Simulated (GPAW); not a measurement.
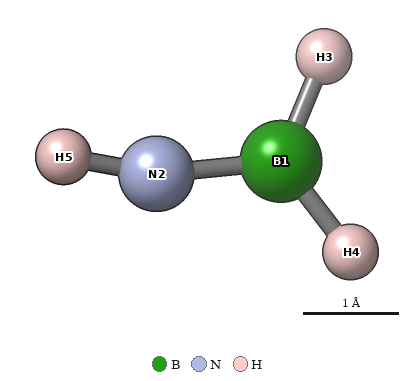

Fig. 1: The structure as given in the input (ball-and-stick view, seen on its broad side; atoms are numbered from 1 in the order of the input).

# BNH3: calculation of the molecule and its ions

- system: BNH3, multiplicity 2, SMILES B[NH]
- method: LDA (PW92)/sz(dzp), UKS, scalar-relativistic datasets (GPAW 26.7.0)

The geometry comes from this level: PBE0-D4/def2-TZVP.

Input file (ipea.py):
```python
from ase.io import read
from gpaw import GPAW

system = read("BH3N.xyz")
system.center(vacuum=4.5)

energies = {}
for name, charge, unpaired in [("neutral", 0, 1), ("oxidised", 1, 0)]:
    system.set_initial_magnetic_moments([unpaired / len(system)] * len(system))
    dft = GPAW(mode="lcao",
               basis="sz(dzp)",
               h=0.25,
               xc="LDA",
               charge=charge,
               occupations={"name": "fermi-dirac", "width": 0.01, "fixmagmom": unpaired > 0},
               maxiter=100,
               symmetry="off",
               txt=f'{name}.txt')
    system.calc = dft
    energies[name] = system.get_potential_energy()
    print(f'{name:10} {energies[name]:12.5f} eV')

ip = energies["oxidised"] - energies["neutral"]
print(f"Vertical IP             {ip:.3f} eV")
```

File BH3N.xyz:
```
5

B     -0.310800    -0.370100    -0.091600
N      0.531200     0.655200    -0.019800
H     -0.414800    -1.107400     0.862500
H     -0.964100    -0.573100    -1.081900
H      1.208400     1.321700     0.289300
```

Run on 1 thread of Arm Neoverse V1, 24 GiB of memory available, shared host.

Command:
```bash
python3 ipea.py
```

Log:
```
neutral       -18.72153 eV
oxidised       -6.50363 eV
Vertical IP             12.218 eV
```

Key numbers:

```csv
quantity,value
outcome,converged
ionisation energy,12.22 eV
wall time,6.6 s
peak memory,0.34 GiB
```

Notes:

On so coarse a grid the energy depends on the position of the molecule, which gives spurious forces.
